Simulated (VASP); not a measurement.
# Band-structure run, with input and output: AlGa$_{3}$O$_{6}$ (part 1 of 3)

- system: AlGa$_{3}$O$_{6}$ (10 atoms in the cell)
- method: Kohn-Sham DFT of a periodic cell, PBEsol, spin-orbit coupling, VASP PAW PBE potentials, recommended (VASP 6.6.1)

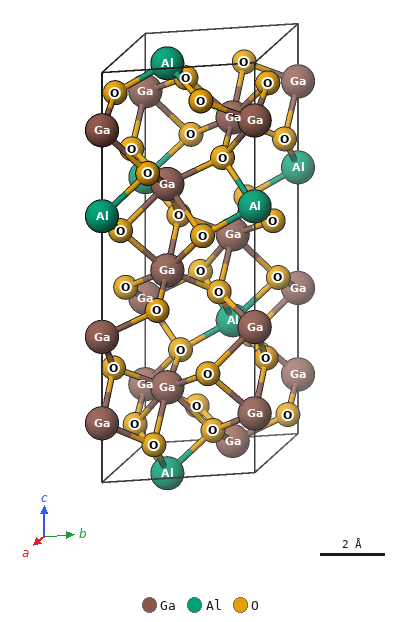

Fig. 1: The structure as given in the input (ball-and-stick view of the cell 3 times as large as that of the calculation, set on its symmetry axes, seen slightly off an axis). Near neighbours in the crystal (not all of them lie inside the picture): Ga has 6 O at 1.92 to 2.10 Å; Al has 6 O at 1.88 to 1.97 Å; O has 1 Al at 1.88 to 1.97 Å and 3 Ga at 1.92 to 2.10 Å.

INCAR
```
SYSTEM = AlGa3O6
PREC = Accurate ; ENCUT = 520
EDIFF = 1E-6 ; ISMEAR = 0
SIGMA = 0.02 ; LREAL = .False.
LASPH = .True. ; NELM = 80
ALGO = Normal ; ISIF = 2
LWAVE = .False. ; LCHARG = .False.
MAGMOM = 0 0 0 0 0 0 0 0 0 0 0 0 0 0 0 0 0 0 0 0 0 0 0 0 0 0 0 0 0 0 ; LORBIT = 11
LSORBIT = .True. ; GGA_COMPAT = .False.
GGA = PS ; KPAR = 8
```

KPOINTS
```
Automatic mesh
0
Gamma
  6 6 6
  0 0 0
```

KPOINTS_OPT
```
path GLB1,BZGX,QFP1Z,LP
10
line-mode
reciprocal
 0.0000000000  0.0000000000  0.0000000000  G
 0.0000000000 -0.5000000000  0.0000000000  L

 0.0000000000 -0.5000000000  0.0000000000  L
 0.4675393903 -0.2662303049  0.2337696951  B1

 0.2662303049 -0.2662303049  0.5000000000  B
 0.0000000000  0.0000000000  0.5000000000  Z

 0.0000000000  0.0000000000  0.5000000000  Z
 0.0000000000  0.0000000000  0.0000000000  G

 0.0000000000  0.0000000000  0.0000000000  G
 0.3668848476 -0.3668848476  0.0000000000  X

 0.3668848476 -0.2662303049  0.3668848476  Q
 0.5000000000  0.0000000000  0.5000000000  F

 0.5000000000  0.0000000000  0.5000000000  F
 0.3993454573  0.0000000000  0.6331151524  P1

 0.3993454573  0.0000000000  0.6331151524  P1
 0.0000000000  0.0000000000  0.5000000000  Z

 0.0000000000 -0.5000000000  0.0000000000  L
 0.0000000000 -0.3993454573  0.3668848476  P
```

POSCAR
```
AlGa3O6                                 
1.0
   -2.4729449888      4.2832663851      0.0000000000
   -4.9458899941      0.0000000095      0.0000000000
   -2.4729449943      1.4277554616      4.4449307171
  Ga              Al              O             
     3     1     6
Direct
     0.3552910493436438    0.3552910493436424    0.9341268519690784
     0.1444736349130890    0.1444736349130926    0.5665790952607188
     0.8592258505622549    0.8592258505622401    0.4223224483132720
     0.6495189043907766    0.6495189043907694    0.0514432868276777
     0.2640048050420085    0.5522862986464739    0.2500308983748986
     0.4469918470110978    0.0430201582382700    0.7584785408348407
     0.5522862986464568    0.9336779979366141    0.2500308983749144
     0.9336779979366061    0.2640048050420123    0.2500308983749147
     0.0430201582382667    0.7515094539157853    0.7584785408348558
     0.7515094539157999    0.4469918470111002    0.7584785408348287
```

Launched with:
```bash
cat potpaw_PBE.64/Ga_d/POTCAR potpaw_PBE.64/Al/POTCAR potpaw_PBE.64/O/POTCAR > POTCAR
mpirun -np 8 vasp_ncl > vasp.out
```

OSZICAR
```
N       E                     dE             d eps       ncg     rms          rms(c)
DAV:   1     0.133186718615E+04    0.13319E+04   -0.32322E+04 16524   0.296E+03
DAV:   2     0.295327425185E+03   -0.10365E+04   -0.97030E+03 14072   0.920E+02
DAV:   3    -0.408608207556E+02   -0.33619E+03   -0.32361E+03 17356   0.319E+02
DAV:   4    -0.731601301459E+02   -0.32299E+02   -0.31830E+02 16428   0.111E+02
DAV:   5    -0.751078315934E+02   -0.19477E+01   -0.19366E+01 20168   0.283E+01    0.159E+01
DAV:   6    -0.674305290036E+02    0.76773E+01   -0.29683E+01 26240   0.666E+01    0.479E+00
DAV:   7    -0.675622036253E+02   -0.13167E+00   -0.31589E+00 16536   0.101E+01    0.320E+00
DAV:   8    -0.675122875005E+02    0.49916E-01   -0.52326E-01 22224   0.967E+00    0.104E+00
DAV:   9    -0.674873807572E+02    0.24907E-01   -0.12040E-01 21552   0.646E+00    0.229E-01
DAV:  10    -0.674883067610E+02   -0.92600E-03   -0.22107E-02 23288   0.135E+00    0.161E-01
DAV:  11    -0.674883571619E+02   -0.50401E-04   -0.38876E-03 15952   0.694E-01    0.498E-02
DAV:  12    -0.674883888417E+02   -0.31680E-04   -0.44575E-04 20796   0.355E-01    0.272E-02
DAV:  13    -0.674883960444E+02   -0.72026E-05   -0.12132E-04 20752   0.122E-01    0.167E-02
DAV:  14    -0.674883951939E+02    0.85050E-06   -0.32174E-05 20772   0.636E-02    0.345E-03
DAV:  15    -0.674883951950E+02   -0.11023E-08   -0.55556E-06 14680   0.549E-02
   1 F= -.67488395E+02 E0= -.67488395E+02  d E =-.455566E-14  mag=     0.0000     0.0000     0.0000
       N       E                     dE             ncg
DAV:   1     0.817646762120E+05   -0.35592E+05    16596
DAV:   2     0.352694364957E+04   -0.78238E+05    14056
DAV:   3    -0.204237714200E+05   -0.23951E+05    17304
DAV:   4    -0.227203842237E+05   -0.22966E+04    16016
DAV:   5    -0.228704843741E+05   -0.15010E+03    20680
DAV:   6    -0.228730188618E+05   -0.25345E+01    17344
DAV:   7    -0.228731411304E+05   -0.12227E+00    21576
DAV:   8    -0.228731428317E+05   -0.17013E-02    17468
DAV:   9    -0.228731429031E+05   -0.71402E-04    20184
DAV:  10    -0.228731429042E+05   -0.10875E-05    10516
DAV:  11    -0.228731429045E+05   -0.25909E-06    10644
       N       E                     dE             ncg
DAV:   1     0.117223762961E+06   -0.11003E+05     3080
DAV:   2     0.102910275524E+06   -0.14313E+05     2576
DAV:   3     0.984722177704E+05   -0.44381E+04     3184
DAV:   4     0.980488893634E+05   -0.42333E+03     2960
DAV:   5     0.980218729986E+05   -0.27016E+02     3800
DAV:   6     0.980214514513E+05   -0.42155E+00     3200
DAV:   7     0.980214304424E+05   -0.21009E-01     4020
DAV:   8     0.980214301581E+05   -0.28427E-03     3200
DAV:   9     0.980214301456E+05   -0.12509E-04     3804
DAV:  10     0.980214301454E+05   -0.18772E-06     1912
```

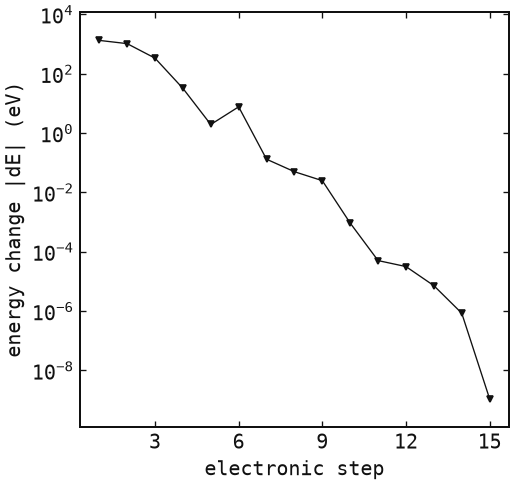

Fig. 2: Convergence of the self-consistent field: energy change |dE| against the electronic step. It takes 15 electronic steps. The density is held fixed in the first few steps, and dE rises again when its update begins.

Parts of OUTCAR
```
SYSTEM = AlGa3O6
   PREC = Accurate
   ENCUT = 520
   EDIFF = 1E-6
   ISMEAR = 0
   LREAL = .False.
   LASPH = .True.
   NELM = 80
   ISIF = 2
   LORBIT = 11
   LSORBIT = .True.
   GGA = PS

 ion  position               nearest neighbor table
   1  0.355  0.355  0.934-   9 1.92   6 1.92  10 1.92   7 2.08   5 2.08   8 2.08   2 2.81   4 2.90
                             4 2.90   4 2.90
   2  0.144  0.144  0.567-   6 1.93   9 1.93  10 1.93   8 2.08   5 2.08   7 2.08   1 2.81
   3  0.859  0.859  0.422-   7 1.92   8 1.92   5 1.92   9 2.10  10 2.10   6 2.10   4 2.80
   4  0.650  0.650  0.051-   8 1.88   7 1.88   5 1.88   6 1.97  10 1.97   9 1.97   3 2.80   1 2.90
                             1 2.90   1 2.90
   5  0.264  0.552  0.250-   4 1.88   3 1.92   1 2.08   2 2.08
   6  0.447  0.043  0.758-   1 1.92   2 1.93   4 1.97   3 2.10
   7  0.552  0.934  0.250-   4 1.88   3 1.92   1 2.08   2 2.08
   8  0.934  0.264  0.250-   4 1.88   3 1.92   1 2.08   2 2.08
   9  0.043  0.752  0.758-   1 1.92   2 1.93   4 1.97   3 2.10
  10  0.752  0.447  0.758-   1 1.92   2 1.93   4 1.97   3 2.10

  LATTYP: Found a trigonal (rhomboedric) cell.
 ALAT       =     5.2831195059
 COS(alpha) =     0.5617942816

  Lattice vectors:

 A1 = (  -0.0000000055,  -2.8555109235,   4.4449307171)
 A2 = (   2.4729449998,   1.4277554521,   4.4449307171)
 A3 = (  -2.4729449943,   1.4277554616,   4.4449307171)

Analysis of symmetry for initial positions (statically):
=====================================================================
 Subroutine PRICEL returns:
 Original cell was already a primitive cell.

 Routine SETGRP: Setting up the symmetry group for a
 trigonal (rhombohedral) supercell.

 Subroutine GETGRP returns: Found  3 space group operations
 (whereof  3 operations were pure point group operations)
 out of a pool of 12 trial point group operations.

The static configuration has the point symmetry C_3 .

Analysis of symmetry for dynamics (positions and initial velocities):
=====================================================================
 Subroutine PRICEL returns:
 Original cell was already a primitive cell.

 Routine SETGRP: Setting up the symmetry group for a
 trigonal (rhombohedral) supercell.

 Subroutine GETGRP returns: Found  3 space group operations
 (whereof  3 operations were pure point group operations)
 out of a pool of 12 trial point group operations.

The dynamic configuration has the point symmetry C_3 .

Analysis of structural, dynamic, and magnetic symmetry:
=====================================================================
 Subroutine PRICEL returns:
 Original cell was already a primitive cell.

 Routine SETGRP: Setting up the symmetry group for a
 trigonal (rhombohedral) supercell.

 Subroutine GETGRP returns: Found  3 space group operations
 (whereof  3 operations were pure point group operations)
 out of a pool of 12 trial point group operations.

The overall configuration has the point symmetry C_3 .

 Subroutine INISYM returns: Found  3 space group operations
 (whereof  3 operations are pure point group operations),
 and found     1 'primitive' translations

----------------------------------------------------------------------------------------

                                     Primitive cell

  volume of cell :      94.1639

  direct lattice vectors                    reciprocal lattice vectors
    -2.472944989  4.283266385  0.000000000     0.000000000  0.233466684 -0.074991795
    -4.945889994  0.000000010  0.000000000    -0.202188080 -0.116733342 -0.074991795
    -2.472944994  1.427755462  4.444930717     0.000000000  0.000000000  0.224975385

  length of vectors
     4.945889995  4.945889994  5.283119503     0.245215134  0.245215134  0.224975385

  position of ions in fractional coordinates (direct lattice)
     0.355291049  0.355291049  0.934126852
     0.144473635  0.144473635  0.566579095
     0.859225851  0.859225851  0.422322448
     0.649518904  0.649518904  0.051443287
     0.264004805  0.552286299  0.250030898
     0.446991847  0.043020158  0.758478541
     0.552286299  0.933677998  0.250030898
     0.933677998  0.264004805  0.250030898
     0.043020158  0.751509454  0.758478541
     0.751509454  0.446991847  0.758478541

  ion indices of the primitive-cell ions
   primitive index   ion index
                 1           1
                 2           2
                 3           3
                 4           4
                 5           5
                 6           6
                 7           7
                 8           8
                 9           9
                10          10

----------------------------------------------------------------------------------------

 KPOINTS: Automatic mesh

Automatic generation of k-mesh.
 Grid dimensions read from file:
 generate k-points for:    6    6    6

 Generating k-lattice:

  Cartesian coordinates                     Fractional coordinates (reciprocal lattice)
     0.000000000  0.038911114 -0.012498632     0.166666667  0.000000000  0.000000000
    -0.033698013 -0.019455557 -0.012498633     0.000000000  0.166666667  0.000000000
     0.000000000  0.000000000  0.037495898     0.000000000  0.000000000  0.166666667

  Length of vectors
     0.040869189  0.040869189  0.037495898

  Shift w.r.t. Gamma in fractional coordinates (k-lattice)
     0.000000000  0.000000000  0.000000000

 Subroutine IBZKPT returns following result:
 ===========================================

 Found     76 irreducible k-points:

 Following reciprocal coordinates:
            Coordinates               Weight
  0.000000  0.000000  0.000000      1.000000
  0.166667  0.000000  0.000000      3.000000
 -0.166667 -0.000000 -0.000000      3.000000
  0.333333 -0.000000  0.000000      3.000000
 -0.333333  0.000000 -0.000000      3.000000
  0.500000 -0.000000  0.000000      3.000000
  0.166667  0.166667  0.000000      3.000000
 -0.166667 -0.166667 -0.000000      3.000000
  0.333333  0.166667  0.000000      3.000000
 -0.333333 -0.166667 -0.000000      3.000000
 -0.166667  0.166667  0.166667      3.000000
  0.166667 -0.166667 -0.166667      3.000000
  0.500000  0.166667  0.000000      3.000000
  0.500000 -0.166667  0.000000      3.000000
 -0.333333  0.166667  0.166667      3.000000
  0.333333 -0.166667 -0.166667      3.000000
 -0.333333  0.166667  0.000000      3.000000
  0.333333 -0.166667 -0.000000      3.000000
  0.500000  0.166667  0.166667      3.000000
  0.500000 -0.166667 -0.166667      3.000000
 -0.166667  0.166667 -0.000000      3.000000
  0.166667 -0.166667  0.000000      3.000000
  0.333333  0.333333  0.000000      3.000000
 -0.333333 -0.333333 -0.000000      3.000000
 [... further k-points ...]
   k-points           NKPTS =     76   k-points in BZ     NKDIM =     76   number of bands    NBANDS=     92
   number of dos      NEDOS =    301   number of ions     NIONS =     10
   total plane-waves  NPLWV =  64000
   dimension x,y,z NGX =    40 NGY =   40 NGZ =   40
   dimension x,y,z NGXF=    80 NGYF=   80 NGZF=   80
   ions per type =               3   1   6
   NGX,Y,Z   is equivalent  to a cutoff of  13.45, 13.45, 12.59 a.u.
   NGXF,Y,Z  is equivalent  to a cutoff of  26.89, 26.89, 25.17 a.u.
 SYSTEM =  AlGa3O6
   PREC   = accura    normal or accurate (medium, high low for compatibility)
   ISTART =      0    job   : 0-new  1-cont  2-samecut
   ICHARG =      2    charge: 1-file 2-atom 10-const
   ISPIN  =      1    spin polarized calculation?
   LNONCOLLINEAR =      T non collinear calculations
   LSORBIT =      T    spin-orbit coupling
   LASPH  =      T    aspherical Exc in radial PAW
   ENCUT  =  520.0 eV  38.22 Ry    6.18 a.u.   9.20  9.20  9.82*2*pi/ulx,y,z
   NELM   =     80;   NELMIN=  2; NELMDL= -5     # of ELM steps
   EDIFF  = 0.1E-05   stopping-criterion for ELM
   LREAL  =      F    real-space projection
   EDIFFG = 0.1E-04   stopping-criterion for IOM
   NSW    =      0    number of steps for IOM
   IBRION =     -1    ionic relax: 0-MD 1-quasi-New 2-CG
   NFREE  =      0    steps in history (QN), initial steepest desc. (CG)
   ISIF   =      2    stress and relaxation
   ISYM   =      2    0-nonsym 1-usesym 2-fastsym
   POTIM  = 0.5000    time-step for ionic-motion
   TEBEG  =    0.0;   TEEND  =   0.0 temperature during run
   PSTRESS=    0.0 pullay stress
   NELECT =      78.0000    total number of electrons
   NUPDOWN=      -1.0000    fix difference up-down
   EMIN   =  10.00;   EMAX   =-10.00  energy-range for DOS
   EFERMI =   0.00;   METHOD = LEGACY
   ISMEAR =     0;   SIGMA  =   0.02  broadening in eV -4-tet -1-fermi 0-gaus
   EFERMI_NEDOS =   21; number of points for ismear=-14 and -15
   IALGO  =     38    algorithm
   IMIX   =      4    mixing-type and parameters
     AMIX     =   0.40;   BMIX     =  1.00
     AMIX_MAG =   1.60;   BMIX_MAG =  1.00
  volume/ion in A,a.u.               =       9.42        63.54
  Fermi-wavevector in a.u.,A,eV,Ry     =   1.537487  2.905430 32.162363  2.363867
  Thomas-Fermi vector in A             =   2.643989
   LORBIT       =     11    0 simple, 1 ext, 2 COOP (PROOUT), +10 PAW based schemes
   GGA     = PS    functional components
   LHFCALC =     F    Hartree Fock is set to
   AEXX    =    0.0000 exact exchange contribution
   IVDW    =     0    specifies the selected vdW correction
   LEPSILON=     F    determine dielectric tensor
   LRPA    =     F    only Hartree local field effects (RPA)
 Gauss-broadening in eV      SIGMA  =   0.02
  energy-cutoff  :      520.00
  volume of cell :       94.16
 maximum number of plane-waves:      5110
 NGX is ok and might be reduce to    40
   NGX = 19   NGY = 19   NGZ = 19

 number of electron      78.0000000 magnetization       0.0000000      0.0000000      0.0000000

 number of electron      77.9999991 magnetization      -0.0000000     -0.0000000     -0.0000012

 number of electron      77.9999991 magnetization      -0.0000000     -0.0000000      0.0000000

 number of electron      77.9999991 magnetization       0.0000000      0.0000000     -0.0000000

 Free energy of the ion-electron system (eV)
  ---------------------------------------------------
  ext. energy  EPLUGINS =         0.00000000
  ---------------------------------------------------
  free energy    TOTEN  =       -67.48839519 eV

  energy without entropy =      -67.48839519  energy(sigma->0) =      -67.48839519

 E-fermi :   4.8587     XC(G=0): -12.3221     alpha+bet :-14.3659

 val. band max:        4.7600337175   @ k =   0.1667  -0.1667   0.0000
 cond. band min:       8.0689627694   @ k =   0.0000   0.0000   0.0000
 fundamental gap:      3.3089290519
 Fermi energy:         4.8587065147

 k-point     1 :       0.0000    0.0000    0.0000
  band No.  band energies     occupation
      1     -14.2650      1.00000
      2     -14.2650      1.00000
      3     -12.1504      1.00000
      4     -12.1504      1.00000
      5     -12.1488      1.00000
      6     -12.1488      1.00000
      7     -12.1256      1.00000
      8     -12.1256      1.00000
      9     -11.9158      1.00000
     10     -11.9158      1.00000
     11     -11.9141      1.00000
     12     -11.9141      1.00000
     13      -7.9477      1.00000
     14      -7.9477      1.00000
     15      -7.9010      1.00000
     16      -7.9010      1.00000
     17      -7.8265      1.00000
     18      -7.8265      1.00000
     19      -7.7208      1.00000
     20      -7.7208      1.00000
     21      -7.6305      1.00000
     22      -7.6305      1.00000
     23      -7.5578      1.00000
     24      -7.5578      1.00000
     25      -7.5075      1.00000
     26      -7.5075      1.00000
     27      -7.4585      1.00000
     28      -7.4585      1.00000
     29      -7.4070      1.00000
     30      -7.4070      1.00000
     31      -7.3432      1.00000
     32      -7.3432      1.00000
     33      -7.2827      1.00000
     34      -7.2827      1.00000
     35      -7.2719      1.00000
     36      -7.2719      1.00000
     37      -7.1606      1.00000
     38      -7.1606      1.00000
     39      -6.7489      1.00000
     40      -6.7489      1.00000
     41      -6.6979      1.00000
     42      -6.6979      1.00000
     43      -2.4648      1.00000
```

The PBEsol band structure with spin-orbit coupling behind this (10 atoms in its input) took 6 min of wall time on 8 MPI ranks of Intel Xeon 6975P-C (Granite Rapids). The host was shared with other jobs, which can slow a run.
